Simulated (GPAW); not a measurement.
# Si/W(110): dipole along the normal against field, fitted and tested on a withheld row

System: Si/W(110), 4 W and 1 Si in the cell. Cell as run: a = 2.737, b = 2.737, c = 27.095 Å, angles 90.0, 90.0, 70.5°, 5 atoms. From the study “Si/W(110) in an electric field”.

Method: GPAW, PAW setups; slab in vacuum, relaxation; induced dipole against applied field (GPAW 26.7.0). Settings shared by all rows: cutoff 400 eV. The in-plane lattice was kept as typed, which isn't the functional's own and leaves some strain; spin-orbit coupling and temperature are left out.

The table, with one value held back:

```csv
field (V/Å),dipole along the normal (e·Å)
-0.2,-0.1077
-0.1,-0.0599
-0.05,-0.0359
0,-0.0120
0.05,?
0.1,0.0359
0.2,0.0838
0.3,0.1318
```

Fit the rows given and predict the dipole along the normal at field = 0.05 V/Å.

**Law.** In a weak field the induced dipole is proportional to the field, so the points should lie on a straight line whose intercept is the permanent dipole. In symbols, p = c0 + c1 F, with dipole along the normal in e·Å.

**Fit.** Least squares on 7 rows: the means are 0.0357143 for F and 0.00514286 for the value; the sums about the means are Sxx = 0.183571 and Sxy = 0.0879293. So c1 = Sxy/Sxx = 0.478992 and c0 = 0.00514286 − c1 × 0.0357143 = -0.011964.

```csv
field (V/Å),computed,fit,computed − fit
-0.2,-0.1077,-0.10776,0.00006
-0.1,-0.0599,-0.05986,-0.00004
-0.05,-0.0359,-0.03591,0.00001
0,-0.0120,-0.01196,-0.00004
0.1,0.0359,0.03594,-0.00004
0.2,0.0838,0.08383,-0.00003
0.3,0.1318,0.13173,0.00007
```

The slope, 0.479 e Å²/V, is the response of the cell; times 14.40 eV Å it is a polarisability volume α of 6.9 Å³. Over the cell's area of 7.061 Å², 4πα/A = 12.3 Å, which in a slab model is d (1 − 1/ε).

**Prediction.** At field = 0.05 V/Å the law predicts 0.01199 e·Å. The computed value is 0.0119 e·Å, 0.00009 below the prediction. The row lies between fitted rows, so this is an interpolation. The miss is 1.9 times the rms residual of the fit, 0.00004.

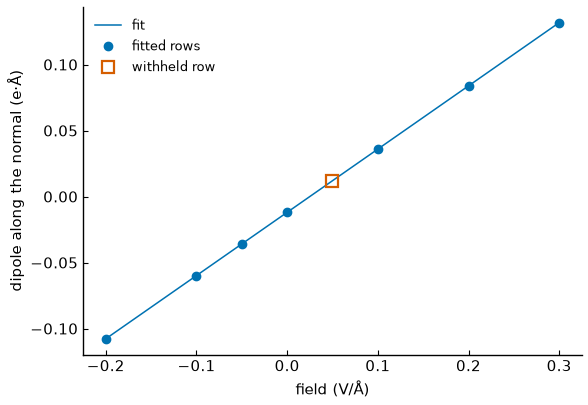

The rows, the fitted law and the withheld row.

Measured cost of this study's runs, whether or not they are used above (GPAW, whole script, PBE, SiW4, 5 atoms, k-mesh 12×12, cutoff 400 eV): 8 runs, 5.1 to 9.7 min each, on 1 thread of Arm Neoverse V1, shared host.

[Logs are printed without paths, hosts, clocks, repeated set-up lines and the standing remarks that a program may print on its own settings, such as how far it seeks lower states.]

[Hosts, paths, dates, database ids (printed as entryN), source tags and the programs' standing remarks are cut or masked in the printed files.]
